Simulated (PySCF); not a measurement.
**Excited-state calculation, with input and output: C3H8O2Si**

The run: excited-state calculation of C3H8O2Si. Method and program: TDDFT BLYP/def2-SVPD, vertical, gas phase, core orbitals frozen in the response (PySCF 2.14.0).

The geometry comes from this level: GFN2-xTB. It belongs to a series of runs on one base structure; here: BLYP/def2-SVPD; 25 states.

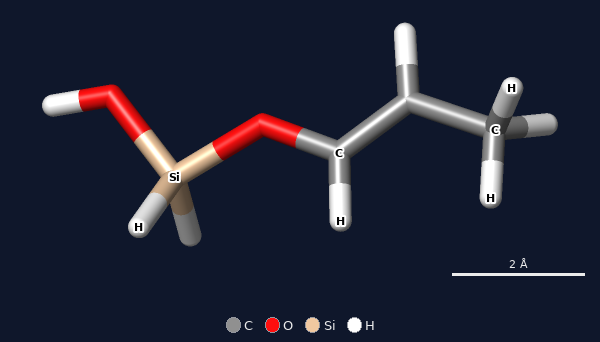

**Figure 1.** The structure (stick view, seen at a tilt). Bond lengths as drawn: C–C 1.32 to 1.49 Å, C–H 1.08 to 1.09 Å, C–O 1.35 Å, H–O 0.95 Å, H–Si 1.46 Å and O–Si 1.62 Å.

**Input**
```
{"job": {"kind": "uv", "xc": "BLYP", "basis": "def2-SVPD", "nstates": 25, "ntriplets": 5, "tda": false}, "charge": 0, "multiplicity": 1}
C     -2.774911     0.320529    -0.503902
C     -1.424055     0.870937    -0.192328
C     -0.324463     0.135964    -0.131149
O      0.884432     0.666347     0.141074
Si     2.304566    -0.040995     0.444875
O      3.249462     1.270300     0.506761
H     -2.720385    -0.747277    -0.699677
H     -3.193058     0.817783    -1.378593
H     -3.456080     0.491883     0.329553
H     -1.359752     1.933162    -0.006901
H     -0.345634    -0.934606    -0.304380
H      2.275106    -0.748694     1.724864
H      2.704992    -0.940892    -0.637312
H      4.179103     1.185111     0.684949
```

The first line tells a small driver script what to run in PySCF; the rest is the geometry in Å.

Run as:
```bash
OMP_NUM_THREADS=1 python <driver script> task.json out
```

**What the program printed**
```
coarse grid: 12016 points
cycle   1  E = -558.3703556521  dE =  7.627e-01  |g| = 1.133e+00  |ddm| = 6.568e+00
cycle   2  E = -557.1151339797  dE =  1.255e+00  |g| = 2.683e+00  |ddm| = 3.714e+00
cycle   3  E = -558.6085105658  dE = -1.493e+00  |g| = 2.657e-01  |ddm| = 2.838e+00
cycle   4  E = -558.6150099006  dE = -6.499e-03  |g| = 2.202e-01  |ddm| = 7.007e-01
cycle   5  E = -558.6259612886  dE = -1.095e-02  |g| = 8.795e-02  |ddm| = 3.970e-01
cycle   6  E = -558.6279064291  dE = -1.945e-03  |g| = 2.031e-02  |ddm| = 1.253e-01
cycle   7  E = -558.6280018596  dE = -9.543e-05  |g| = 6.438e-03  |ddm| = 3.188e-02
cycle   8  E = -558.6280101398  dE = -8.280e-06  |g| = 1.327e-03  |ddm| = 7.669e-03
final grid: 110944 points
cycle   9  E = -558.7476715487  dE = -4.422e-05  |g| = 9.409e-03  |ddm| = 1.651e-01
cycle  10  E = -558.7476214501  dE =  5.010e-05  |g| = 1.792e-02  |ddm| = 3.506e-02
cycle  11  E = -558.7476885836  dE = -6.713e-05  |g| = 3.707e-03  |ddm| = 2.350e-02
cycle  12  E = -558.7476919914  dE = -3.408e-06  |g| = 5.517e-04  |ddm| = 4.751e-03
cycle  13  E = -558.7476920540  dE = -6.263e-08  |g| = 2.666e-04  |ddm| = 1.124e-03
cycle  14  E = -558.7476920714  dE = -1.740e-08  |g| = 5.983e-05  |ddm| = 4.608e-04
cycle  15  E = -558.7476920723  dE = -9.090e-10  |g| = 8.789e-06  |ddm| = 1.191e-04
```

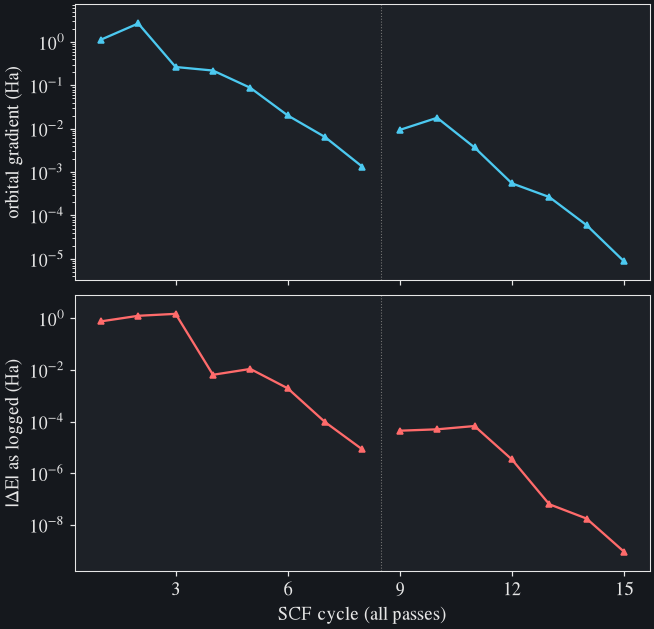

**Figure 2.** Convergence of the self-consistent field: orbital gradient and size of the energy change against the SCF cycle. The dotted line marks the change from a coarse to the final integration grid. The first 8 cycles use a coarse grid, the final grid takes over at cycle 9, and the field converges after 15 cycles in all.

```
converged SCF energy = -558.7476920723

Static polarisability (au): isotropic 75.746, principal 58.596 65.981 102.661

Singlet excitations
state   eV       nm        f      main configurations
  1   4.4763    277.0   0.00096   H->L 1.00
  2   5.3239    232.9   0.00518   H->L+2 1.00
  3   5.6401    219.8   0.00340   H->L+3 0.97
  4   5.7969    213.9   0.00961   H->L+4 0.94
  5   6.1225    202.5   0.01614   H->L+5 0.95
  6   6.3631    194.8   0.26378   H->L+1 0.55, H->L+6 0.28
  7   6.5378    189.6   0.11048   H->L+6 0.59, H-1->L 0.19, H->L+1 0.16
  8   6.5531    189.2   0.02869   H-1->L 0.81, H->L+6 0.13
  9   7.0199    176.6   0.02133   H-2->L 0.96
 10   7.1303    173.9   0.01302   H->L+7 0.77, H-1->L+1 0.21
 11   7.1516    173.4   0.04223   H-1->L+1 0.71, H->L+7 0.22
 12   7.2820    170.3   0.00869   H->L+8 0.97
 13   7.3653    168.3   0.00497   H-1->L+2 0.99
 14   7.5808    163.6   0.00125   H-2->L+1 0.99
 15   7.6595    161.9   0.00179   H-1->L+3 0.97
 16   7.7217    160.6   0.01050   H->L+9 0.69, H->L+11 0.16, H->L+10 0.11
 17   7.7500    160.0   0.00127   H->L+10 0.80, H->L+9 0.14
 18   7.8153    158.6   0.00650   H->L+11 0.67
 19   7.8189    158.6   0.00164   H-2->L+2 0.67, H->L+12 0.10, H-3->L 0.08
 20   7.8502    157.9   0.00954   H-3->L 0.38, H-1->L+4 0.26, H-2->L+2 0.19
 21   7.8592    157.8   0.00785   H-1->L+4 0.66, H-3->L 0.20
 22   7.9105    156.7   0.06801   H->L+12 0.76
 23   7.9722    155.5   0.02494   H-4->L 0.75, H-3->L 0.14
 24   8.1070    152.9   0.00139   H-2->L+3 0.54, H-5->L 0.33
 25   8.1648    151.9   0.03986   H-5->L 0.47, H-2->L+3 0.24, H->L+13 0.14

Triplet excitations (Tamm-Dancoff, eV): 4.2611 4.4494 5.2636 5.5761 5.7612
```

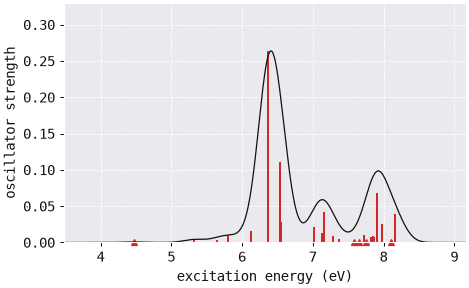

**Figure 3.** Computed excitations as sticks (degenerate states added up, dark ones marked on the axis), with a Gaussian envelope of 0.35 eV full width at half maximum, scaled to the tallest. Of the 25 states the lowest lies at 4.48 eV (f = 0.001); the strongest line is at 6.36 eV, or 195 nm (f = 0.264).

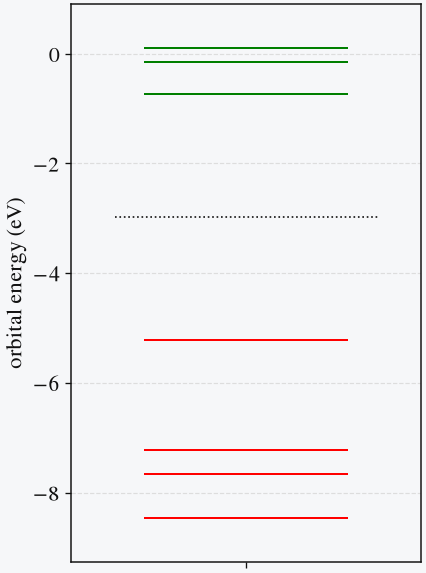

**Figure 4.** Orbital energies near the frontier; the dotted line parts filled from empty levels, and levels within 0.02 eV of each other stand side by side. Highest filled −5.21 eV, lowest empty −0.74 eV, 4.47 eV apart.

**Summary**

- outcome: converged
- total energy: −558.747692 hartree
- HOMO: −5.21 eV
- LUMO: −0.74 eV
- dipole moment: 1.61 D
- mean polarisability: 75.75 a.u.
- lowest singlet excitation: 4.48 eV
- hardware: 1 CPU thread, shared host
- wall time: 34 s
- peak memory: 0.6 GiB

**Notes**

Settings chosen away from the usual ones: BLYP/def2-SVPD; 25 states.

Hardware used: one thread of Intel Xeon Platinum 8488C. The machine was shared with other jobs.
